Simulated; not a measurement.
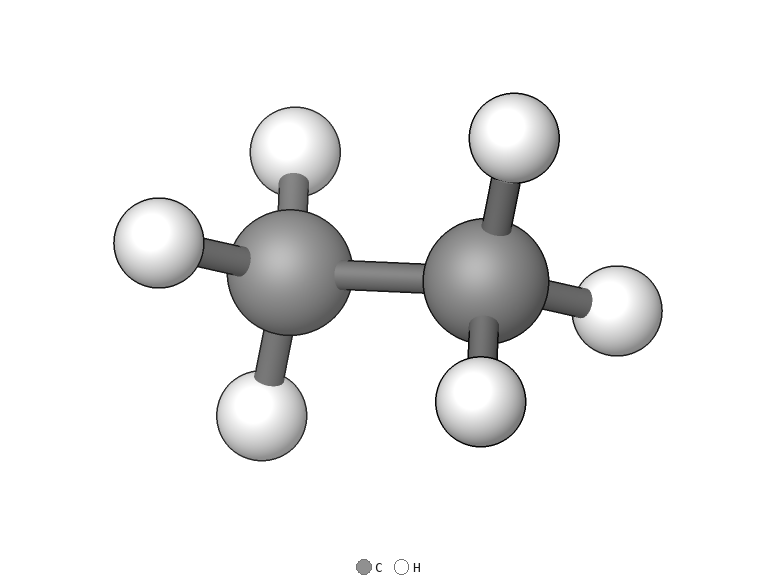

The computed structure is the end point of a PBE0-D4/def2-TZVP optimisation. No frequency run is at hand to confirm it as a minimum. Method: RKS r2SCAN-D4/def2-TZVPP.

### Estimate the dispersion correction.

−1.7 kJ/mol.

Run time: the r2SCAN-D4/def2-TZVPP run behind this (8 atoms in its input) took 2.1 s of wall time on 2 threads of Arm Neoverse V1. The host was shared, so the time is rough. The program was a development build.
